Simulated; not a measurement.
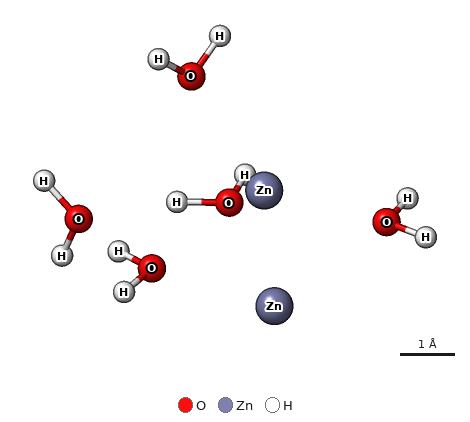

The structure as given in the input (ball-and-stick view, seen on its broad side). Sticks mark near contacts.

Geometry relaxation of Zn2H10O5 (charge +1) (part 1 of 4)

Zn2H10O5, charge +1, multiplicity 2, computed with UKS PBE-D4/def2-SVP.

The geometry comes from this level: GFN2-xTB.

**Log**
```
The last accepted step is kept in [file] (removed where the run ends without a failure and the disk answers)
Engine: dft, aarch64-unknown-linux-gnu
Functional definition: PBE
  parameter kappa = 0.804
  parameter beta = 0.06672455060314922
  exchange = pbe_x(kappa = kappa, mu = beta*pi^2/3)
  correlation = pbe_c(beta = beta)
2011 factors; their error is unknown
mean field evaluation 1: about -107146.6673 eV, gradient 1.1e2 eV
mean field evaluation 2: about -106932.0040 eV, gradient 2.3e2 eV
mean field evaluation 4: about -107181.2053 eV, gradient 2.8e1 eV
mean field evaluation 8: about -107184.4871 eV, gradient 4.0e-1 eV
mean field evaluation 16: about -107184.4085 eV, gradient 3.9e-3 eV
mean field -107184.40848288 eV, -3938.9543595444 hartree, gradient 3.0e-5 eV, S^2 0.757480; 0 other end points of the search recorded, 0 dependent functions left out
the calculation of the forces begins
reference -107184.40854494 eV, -3938.9543618250 hartree; 55, 54 occupied and 127, 128 virtual orbitals, 2011 factors
relax step   1: F+E_penalty+E_count = -107184.71546612 eV  Δ(F+E_penalty+E_count) = +0.000e0 eV  max|allowed force component| = 1.108e0 eV/Å  Δτ_max = 0.0000 Å  (37 SCF iters, accepted)
these checks for a lower state are left out or cut short: starts, cluster_reference, orbital_swaps, neighbouring_geometries, increment
2011 factors; their error is unknown
mean field evaluation 32: about -107184.5923 eV, gradient 2.6e-5 eV
mean field -107184.59231880 eV, -3938.9611153900 hartree, gradient 2.6e-5 eV, S^2 0.757062; 0 other end points of the search recorded, 0 dependent functions left out
[... from here on the field's lines of each further geometry are left out, up to the last ...]
relax step   2: F+E_penalty+E_count = -107184.90076147 eV  Δ(F+E_penalty+E_count) = -1.853e-1 eV  max|allowed force component| = 5.336e-1 eV/Å  Δτ_max = 0.1924 Å  (37 SCF iters, accepted)
relax step   3: F+E_penalty+E_count = -107184.97204671 eV  Δ(F+E_penalty+E_count) = -7.129e-2 eV  max|allowed force component| = 1.246e0 eV/Å  Δτ_max = 0.1944 Å  (34 SCF iters, accepted)
relax step   4: F+E_penalty+E_count = -107185.04205579 eV  Δ(F+E_penalty+E_count) = -7.001e-2 eV  max|allowed force component| = 1.048e0 eV/Å  Δτ_max = 0.1945 Å  (34 SCF iters, accepted)
relax step   5: F+E_penalty+E_count = -107185.16358522 eV  Δ(F+E_penalty+E_count) = -1.215e-1 eV  max|allowed force component| = 8.621e-1 eV/Å  Δτ_max = 0.1998 Å  (34 SCF iters, accepted)
relax step   6: F+E_penalty+E_count = -107185.28493333 eV  Δ(F+E_penalty+E_count) = -1.213e-1 eV  max|allowed force component| = 8.547e-1 eV/Å  Δτ_max = 0.1958 Å  (36 SCF iters, accepted)
relax step   7: F+E_penalty+E_count = -107185.39264512 eV  Δ(F+E_penalty+E_count) = -1.077e-1 eV  max|allowed force component| = 6.123e-1 eV/Å  Δτ_max = 0.2000 Å  (34 SCF iters, accepted)
relax step   8: F+E_penalty+E_count = -107185.47349538 eV  Δ(F+E_penalty+E_count) = -8.085e-2 eV  max|allowed force component| = 7.831e-1 eV/Å  Δτ_max = 0.1939 Å  (36 SCF iters, accepted)
relax step   9: F+E_penalty+E_count = -107185.52186202 eV  Δ(F+E_penalty+E_count) = -4.837e-2 eV  max|allowed force component| = 7.976e-1 eV/Å  Δτ_max = 0.1966 Å  (33 SCF iters, accepted)
relax step  10: F+E_penalty+E_count = -107185.57567881 eV  Δ(F+E_penalty+E_count) = -5.382e-2 eV  max|allowed force component| = 4.687e-1 eV/Å  Δτ_max = 0.2000 Å  (32 SCF iters, accepted)
relax step  11: F+E_penalty+E_count = -107185.61524608 eV  Δ(F+E_penalty+E_count) = -3.957e-2 eV  max|allowed force component| = 2.060e-1 eV/Å  Δτ_max = 0.1982 Å  (32 SCF iters, accepted)
relax step  12: F+E_penalty+E_count = -107185.64461432 eV  Δ(F+E_penalty+E_count) = -2.937e-2 eV  max|allowed force component| = 2.658e-1 eV/Å  Δτ_max = 0.1947 Å  (32 SCF iters, accepted)
relax step  13: F+E_penalty+E_count = -107185.66755424 eV  Δ(F+E_penalty+E_count) = -2.294e-2 eV  max|allowed force component| = 2.744e-1 eV/Å  Δτ_max = 0.1994 Å  (31 SCF iters, accepted)
relax step  14: F+E_penalty+E_count = -107185.68660246 eV  Δ(F+E_penalty+E_count) = -1.905e-2 eV  max|allowed force component| = 2.881e-1 eV/Å  Δτ_max = 0.1981 Å  (31 SCF iters, accepted)
relax step  15: F+E_penalty+E_count = -107185.70163930 eV  Δ(F+E_penalty+E_count) = -1.504e-2 eV  max|allowed force component| = 2.922e-1 eV/Å  Δτ_max = 0.1957 Å  (31 SCF iters, accepted)
relax step  16: F+E_penalty+E_count = -107185.71494916 eV  Δ(F+E_penalty+E_count) = -1.331e-2 eV  max|allowed force component| = 3.282e-1 eV/Å  Δτ_max = 0.1970 Å  (32 SCF iters, accepted)
relax step  17: F+E_penalty+E_count = -107185.73137924 eV  Δ(F+E_penalty+E_count) = -1.643e-2 eV  max|allowed force component| = 4.824e-1 eV/Å  Δτ_max = 0.1948 Å  (32 SCF iters, accepted)
relax step  18: F+E_penalty+E_count = -107185.76484567 eV  Δ(F+E_penalty+E_count) = -3.347e-2 eV  max|allowed force component| = 5.512e-1 eV/Å  Δτ_max = 0.1950 Å  (31 SCF iters, accepted)
relax step  19: F+E_penalty+E_count = -107185.81050308 eV  Δ(F+E_penalty+E_count) = -4.566e-2 eV  max|allowed force component| = 5.005e-1 eV/Å  Δτ_max = 0.1969 Å  (31 SCF iters, accepted)
relax step  20: F+E_penalty+E_count = -107185.86041900 eV  Δ(F+E_penalty+E_count) = -4.992e-2 eV  max|allowed force component| = 1.999e-1 eV/Å  Δτ_max = 0.1920 Å  (32 SCF iters, accepted)
relax step  21: F+E_penalty+E_count = -107185.86846747 eV  Δ(F+E_penalty+E_count) = -8.048e-3 eV  max|allowed force component| = 9.837e-1 eV/Å  Δτ_max = 0.1947 Å  (31 SCF iters, accepted)
relax step  22: F+E_penalty+E_count = -107185.88294701 eV  Δ(F+E_penalty+E_count) = -1.448e-2 eV  max|allowed force component| = 3.233e-1 eV/Å  Δτ_max = 0.1096 Å  (30 SCF iters, accepted)
relax step  23: F+E_penalty+E_count = -107185.89011761 eV  Δ(F+E_penalty+E_count) = -7.171e-3 eV  max|allowed force component| = 3.316e-2 eV/Å  Δτ_max = 0.0940 Å  (30 SCF iters, accepted)
relax step  24: F+E_penalty+E_count = -107185.89382165 eV  Δ(F+E_penalty+E_count) = -3.704e-3 eV  max|allowed force component| = 1.834e-1 eV/Å  Δτ_max = 0.1317 Å  (30 SCF iters, accepted)
relax step  25: F+E_penalty+E_count = -107185.89583867 eV  Δ(F+E_penalty+E_count) = -2.017e-3 eV  max|allowed force component| = 5.478e-1 eV/Å  Δτ_max = 0.1536 Å  (30 SCF iters, accepted)
relax step  26: F+E_penalty+E_count = -107185.90457086 eV  Δ(F+E_penalty+E_count) = -8.732e-3 eV  max|allowed force component| = 3.875e-1 eV/Å  Δτ_max = 0.0667 Å  (30 SCF iters, accepted)
relax step  27: F+E_penalty+E_count = -107185.91944462 eV  Δ(F+E_penalty+E_count) = -1.487e-2 eV  max|allowed force component| = 4.199e-1 eV/Å  Δτ_max = 0.1951 Å  (31 SCF iters, accepted)
relax step  28: F+E_penalty+E_count = -107185.92952832 eV  Δ(F+E_penalty+E_count) = -1.008e-2 eV  max|allowed force component| = 8.510e-1 eV/Å  Δτ_max = 0.1942 Å  (31 SCF iters, accepted)
relax step  29: F+E_penalty+E_count = -107185.96125017 eV  Δ(F+E_penalty+E_count) = -3.172e-2 eV  max|allowed force component| = 1.319e-1 eV/Å  Δτ_max = 0.2000 Å  (31 SCF iters, accepted)
relax step  30: F+E_penalty+E_count = -107185.97258508 eV  Δ(F+E_penalty+E_count) = -1.133e-2 eV  max|allowed force component| = 6.518e-2 eV/Å  Δτ_max = 0.1999 Å  (30 SCF iters, accepted)
relax step  31: F+E_penalty+E_count = -107185.97787685 eV  Δ(F+E_penalty+E_count) = -5.292e-3 eV  max|allowed force component| = 2.526e-1 eV/Å  Δτ_max = 0.1950 Å  (30 SCF iters, accepted)
relax step  32: F+E_penalty+E_count = -107185.98832026 eV  Δ(F+E_penalty+E_count) = -1.044e-2 eV  max|allowed force component| = 8.638e-2 eV/Å  Δτ_max = 0.1950 Å  (30 SCF iters, accepted)
relax step  33: F+E_penalty+E_count = -107185.99226326 eV  Δ(F+E_penalty+E_count) = -3.943e-3 eV  max|allowed force component| = 1.013e-1 eV/Å  Δτ_max = 0.1951 Å  (31 SCF iters, accepted)
relax step  34: F+E_penalty+E_count = -107185.99456758 eV  Δ(F+E_penalty+E_count) = -2.304e-3 eV  max|allowed force component| = 1.199e-1 eV/Å  Δτ_max = 0.1579 Å  (30 SCF iters, accepted)
relax step  35: F+E_penalty+E_count = -107185.99692559 eV  Δ(F+E_penalty+E_count) = -2.358e-3 eV  max|allowed force component| = 6.132e-2 eV/Å  Δτ_max = 0.0810 Å  (31 SCF iters, accepted)
relax step  36: F+E_penalty+E_count = -107185.99854729 eV  Δ(F+E_penalty+E_count) = -1.622e-3 eV  max|allowed force component| = 5.019e-2 eV/Å  Δτ_max = 0.0411 Å  (31 SCF iters, accepted)
relax step  37: F+E_penalty+E_count = -107185.99928195 eV  Δ(F+E_penalty+E_count) = -7.347e-4 eV  max|allowed force component| = 3.986e-2 eV/Å  Δτ_max = 0.0413 Å  (31 SCF iters, accepted)
the calculation of the forces begins
reference -107185.71032610 eV, -3939.0022014002 hartree; 55, 54 occupied and 127, 128 virtual orbitals, 2011 factors
relax step  38: F+E_penalty+E_count = -107185.99945861 eV  Δ(F+E_penalty+E_count) = -1.767e-4 eV  max|allowed force component| = 1.179e-2 eV/Å  Δτ_max = 0.0076 Å  (25 SCF iters, accepted)
2011 factors; their error is unknown
mean field evaluation 288: about -107147.0285 eV, gradient 1.0e2 eV
```

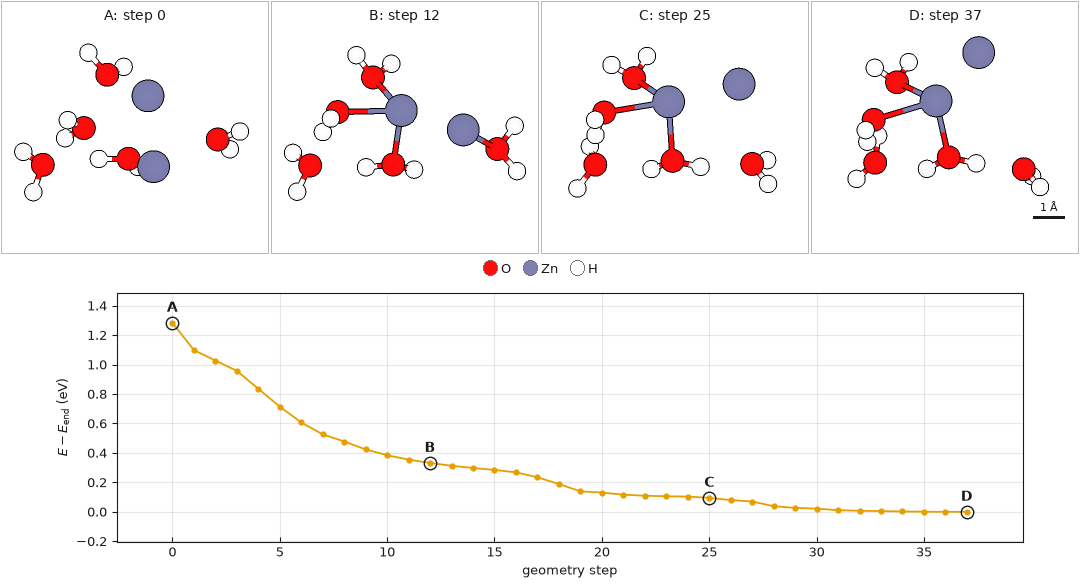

Frames of the relaxation (ball-and-stick view, seen at a tilt) above the curves, on which the letters mark them (the first geometry is step 0 here and step 1 in the log).

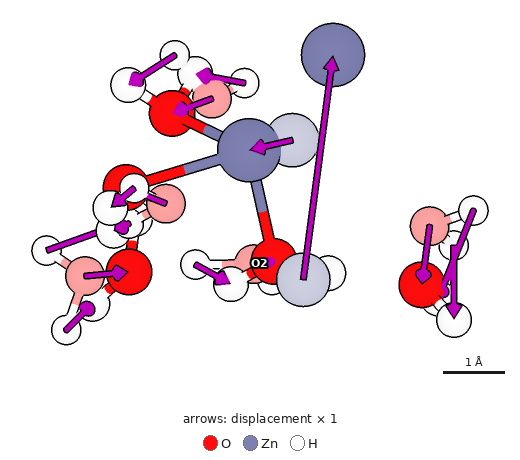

Start (faint) and end (solid) with the displacements as pink arrows, at true length (ball-and-stick view, seen at a tilt). The two geometries are laid on each other by the best rigid fit. Over 37 geometry steps the energy falls by 1.284 eV. Largest force component: 1.1 eV/Å at the start, 0.012 eV/Å at the end. Zn7 moves most after the best rigid fit: 3.85 Å. By element the largest moves are Zn 3.85 Å, H 2.88 Å, O 1.35 Å. Distances before and after: O2–Zn6 2.551 → 2.037 Å, O4–Zn6 2.554 → 2.164 Å, O1–Zn6 2.649 → 2.405 Å, O2–H11 0.963 → 1.008 Å. Among the angles that change: H10–O2–H11 106.5° → 110.0°, H12–O3–H13 106.5° → 104.4°. (Atoms are counted from 1 in the order of the input.)

```
mean field -107185.71026163 eV, -3939.0021990310 hartree, gradient 2.4e-5 eV, S^2 0.752262; 1 other end points of the search recorded, 0 dependent functions left out
the calculation of the forces begins
reference -107185.71032610 eV, -3939.0022014002 hartree; 55, 54 occupied and 127, 128 virtual orbitals, 2011 factors
Total energy: -107185.99952308 eV, -3939.0128291934 hartree
Atom 0 at    -2.007667    -1.537618    -1.064814 Å, force     0.000953     0.000572    -0.000826 eV/Å
Atom 1 at    -0.341235     0.870601     0.265590 Å, force     0.006359    -0.004976     0.004778 eV/Å
Atom 2 at    -0.363868     1.141386     2.883154 Å, force    -0.011170     0.001029     0.005339 eV/Å
Atom 3 at    -0.091555    -0.236379    -2.464922 Å, force    -0.000201     0.002426     0.005144 eV/Å
Atom 4 at    -2.240626     1.124801    -1.626575 Å, force    -0.000694     0.007540     0.000783 eV/Å
Atom 5 at     0.240040    -0.946823    -0.448005 Å, force    -0.001723     0.003050    -0.004562 eV/Å
Atom 6 at     1.979631    -2.564113     0.367227 Å, force     0.002703    -0.001834     0.001256 eV/Å
Atom 7 at    -1.808410    -1.970741    -1.922940 Å, force    -0.003280     0.000479     0.000863 eV/Å
Atom 8 at    -2.467931    -2.220469    -0.534888 Å, force    -0.001098    -0.001663     0.000596 eV/Å
Atom 9 at    -1.112178     1.267478    -0.210316 Å, force    -0.000783     0.000621     0.007157 eV/Å
Atom 10 at    -0.432968     1.022040     1.257729 Å, force    -0.003624     0.003211    -0.011788 eV/Å
Atom 11 at     0.345969     1.712852     3.233192 Å, force    -0.002245     0.000328     0.001563 eV/Å
Atom 12 at    -1.137022     1.342958     3.443337 Å, force     0.011036    -0.001049    -0.005871 eV/Å
Atom 13 at    -0.787114     0.478040    -2.418707 Å, force     0.001713    -0.002754    -0.002922 eV/Å
Atom 14 at     0.656579     0.126594    -2.977350 Å, force    -0.001753    -0.000550    -0.001165 eV/Å
Atom 15 at    -2.955223     1.670790    -2.005188 Å, force    -0.000764     0.001247    -0.000399 eV/Å
Atom 16 at    -2.618742     0.231964    -1.433493 Å, force     0.004571    -0.007678     0.000052 eV/Å
Dipole moment:    -1.325925     0.816288    -0.075579 e Å
```

**Trajectory as extended XYZ (Å, eV, eV/Å), 38 frames, from step=1 to step=38**
```
17
Properties=species:S:1:pos:R:3:forces:R:3 step=1 energy=-107184.71547
O    -2.3717   -1.7721   -0.3321    0.8682   1.1082  -0.0894
O    -1.2653    0.8921    0.3088    0.8767  -0.1575   0.1748
O     0.6736   -0.0461    2.6062   -0.2855   0.0991  -0.9970
O     0.3862    0.0620   -1.9914    0.0649  -0.1558   0.8458
O    -2.0580    1.3936   -2.3539    0.7509  -0.5781   0.7311
Zn    0.1619   -1.2195    0.2067   -0.1776  -0.1134  -0.0755
Zn    1.1541    1.0725    0.2921    0.1840  -0.0731   0.0938
H    -2.4671   -2.4216   -1.0342   -0.1685  -0.6548  -0.3817
H    -2.8944   -2.0917    0.4089   -0.4056  -0.4215   0.4620
H    -1.6374    1.0033   -0.5845   -0.5146   0.1405  -0.6133
H    -1.9681    1.1181    0.9274   -0.5130   0.1575   0.4063
H     0.0622    0.2260    3.2994   -0.2933   0.1686   0.6651
H     1.4607   -0.3807    3.0507    0.5008  -0.2117   0.4165
H    -0.4518    0.4550   -2.2901   -0.5781   0.3090  -0.4665
H     0.9051   -0.1351   -2.7789    0.3498  -0.1185  -0.5551
H    -1.9925    2.3195   -2.6062   -0.0465   0.6922  -0.2646
H    -2.8397    1.0377   -2.7860   -0.6125  -0.1907  -0.3522
17
Properties=species:S:1:pos:R:3:forces:R:3 step=2 energy=-107184.90076
O    -2.2744   -1.7242   -0.4273    0.2811  -0.2766  -0.2753
O    -1.2683    0.9368    0.3135   -0.0657   0.0488   0.0512
O     0.5559   -0.0608    2.6418   -0.3355   0.2856   0.4618
O     0.2932    0.0093   -2.0298   -0.0207  -0.0002  -0.2095
O    -2.0572    1.3969   -2.3333    0.2709  -0.1570   0.2683
Zn    0.0889   -1.2684    0.1776   -0.2115   0.0898  -0.1985
Zn    1.1774    0.9784    0.3005    0.0163  -0.1538   0.0700
H    -2.3451   -2.5226   -1.0096   -0.0069   0.3860   0.4466
H    -2.7424   -1.9743    0.3966    0.0125  -0.1055  -0.1404
H    -1.7408    1.0884   -0.5450    0.0287  -0.0102  -0.0269
H    -1.9208    1.1289    1.0169    0.0962   0.0061  -0.0703
H     0.0951    0.3132    3.4419    0.5336  -0.3389  -0.4984
H     1.4001   -0.4372    2.9761   -0.2526   0.1203   0.0535
H    -0.4861    0.4648   -2.4437    0.1037  -0.1044   0.1110
H     0.9248   -0.1783   -2.7576   -0.1536   0.0483   0.1873
H    -1.9839    2.3232   -2.6235   -0.1079   0.1602  -0.1055
H    -2.8586    1.0392   -2.7520   -0.1886   0.0015  -0.1248
17
Properties=species:S:1:pos:R:3:forces:R:3 step=3 energy=-107184.97205
O    -2.1307   -1.7407   -0.4831   -0.1659  -0.5031  -0.0037
O    -1.2297    0.9689    0.3052   -0.3312   0.0354  -0.0024
O     0.4375    0.0015    2.6695    0.4203   0.0344   1.2462
O     0.2281   -0.0398   -2.0124   -0.0517  -0.0017  -0.3592
O    -2.0748    1.4115   -2.3143    0.0304  -0.0226   0.0407
Zn    0.0177   -1.2956    0.1002    0.0162   0.1536  -0.1206
Zn    1.2117    0.8786    0.3265    0.0024  -0.1262   0.1702
H    -2.2211   -2.5848   -0.9970    0.0637   0.4380   0.2918
H    -2.6618   -1.9100    0.3326    0.1853   0.0471  -0.2988
H    -1.7213    1.1173   -0.5470    0.1228   0.0494   0.1126
H    -1.8526    1.2173    1.0225    0.2412  -0.0587  -0.1570
H     0.1645    0.4006    3.5606    0.5402  -0.6104  -1.1829
H     1.2639   -0.5315    2.8744   -0.9755   0.6354  -0.0921
H    -0.5376    0.4391   -2.4297    0.1508  -0.1064   0.1577
H     0.8795   -0.1981   -2.7309   -0.1733   0.0253   0.2336
H    -2.0306    2.3399   -2.6199   -0.0650  -0.0448  -0.0137
H    -2.8849    1.0392   -2.7143   -0.0107   0.0553  -0.0225
17
Properties=species:S:1:pos:R:3:forces:R:3 step=4 energy=-107185.04206
O    -2.0846   -1.7697   -0.5394   -0.0240  -0.2436   0.0241
O    -1.2211    0.9451    0.3036   -0.2365   0.0715  -0.1081
O     0.3913    0.0889    2.7037    0.8133  -0.4614   0.9902
O     0.1830   -0.0897   -2.0256   -0.0493  -0.0353  -0.1679
O    -2.0942    1.4213   -2.3060    0.0717   0.0015   0.0679
Zn    0.0406   -1.2949    0.0607   -0.0443   0.1955  -0.2246
Zn    1.2455    0.8440    0.4295   -0.0451  -0.1123   0.1895
H    -2.1589   -2.6383   -0.9993    0.0227   0.2097   0.1149
H    -2.6364   -1.8856    0.2668    0.1027   0.0209  -0.1484
H    -1.6973    1.1641   -0.5419    0.1142  -0.0292   0.1071
H    -1.8145    1.2343    1.0267    0.1677  -0.0607  -0.0314
H     0.2943    0.5037    3.6152    0.2362  -0.5121  -0.9768
H     1.1006   -0.6242    2.8235   -1.0326   1.0476  -0.0318
H    -0.5682    0.4290   -2.4143    0.0636  -0.1127   0.1128
H     0.8355   -0.2146   -2.7446   -0.0813  -0.0003   0.1345
H    -2.0463    2.3454   -2.6207   -0.0555   0.0011  -0.0391
H    -2.9116    1.0544   -2.6947   -0.0236   0.0197  -0.0128
17
Properties=species:S:1:pos:R:3:forces:R:3 step=5 energy=-107185.16359
O    -2.0568   -1.7864   -0.6578   -0.0723  -0.1770   0.0257
O    -1.2073    0.9077    0.3160   -0.2873   0.1199  -0.2587
O     0.3806    0.1639    2.7569    0.7455  -0.3835   0.8042
O     0.1188   -0.1791   -2.0437   -0.0769  -0.0084  -0.2853
O    -2.1016    1.4359   -2.2800    0.0853   0.0080   0.0579
Zn    0.0239   -1.2782   -0.0812    0.1138   0.2268  -0.1298
Zn    1.2532    0.7784    0.6181   -0.0206  -0.0989   0.1135
H    -2.1243   -2.6885   -1.0462    0.0079   0.1702   0.0664
H    -2.6128   -1.8356    0.1511    0.0748  -0.0056  -0.1083
H    -1.6666    1.2041   -0.5182    0.1483  -0.0865   0.1802
H    -1.7811    1.1948    1.0532    0.0968  -0.0497   0.0443
H     0.3799    0.6203    3.6470    0.1216  -0.4095  -0.7719
H     1.0628   -0.5701    2.8522   -0.8621   0.8153   0.0473
H    -0.6167    0.3799   -2.4036   -0.0092  -0.1031   0.1212
H     0.7819   -0.2602   -2.7571   -0.0120  -0.0270   0.1266
H    -2.0375    2.3476   -2.6273   -0.0539  -0.0092  -0.0324
H    -2.9388    1.0791   -2.6363    0.0004   0.0182  -0.0007
17
Properties=species:S:1:pos:R:3:forces:R:3 step=6 energy=-107185.28493
O    -2.0455   -1.7799   -0.7297   -0.0021  -0.0584   0.0332
O    -1.2178    0.8845    0.3132   -0.1971   0.0996  -0.2952
O     0.4105    0.2519    2.8470    0.4699  -0.7032   0.3772
O     0.0502   -0.2810   -2.1249    0.1289   0.0804  -0.7628
O    -2.1037    1.4418   -2.2694    0.0681  -0.0085   0.0022
Zn    0.0591   -1.2151   -0.2294    0.1304   0.2369   0.2011
Zn    1.2981    0.7343    0.7972   -0.0503  -0.1657  -0.0581
H    -2.1089   -2.6916   -1.0895    0.0041   0.0842   0.0241
H    -2.5722   -1.8133    0.0973    0.0495  -0.0083  -0.0646
H    -1.6661    1.2324   -0.5070    0.1414  -0.1082   0.2277
H    -1.7776    1.1520    1.0664    0.0351  -0.0310   0.0618
H     0.5361    0.7229    3.7056    0.0653  -0.1743  -0.2961
H     0.9056   -0.6139    2.9531   -0.5753   0.8547   0.0552
H    -0.6718    0.3199   -2.4423   -0.0678  -0.0460   0.1575
H     0.7584   -0.2538   -2.8058   -0.1754  -0.0489   0.3419
H    -2.0423    2.3418   -2.6485   -0.0552  -0.0416  -0.0145
H    -2.9544    1.0806   -2.5905    0.0306   0.0385   0.0093
```

Cost: the run behind this (17 atoms in its input) took 96 s of wall time on 8 threads of Arm Neoverse V2, with a peak memory of 0.41 GiB. The command was `dft run input.yaml --threads 8 --pin off --max-ram 22528MiB --backend cpu --events-out ev --progress --plain --runs-dir out`. The host was shared with other jobs. The program was a development build.
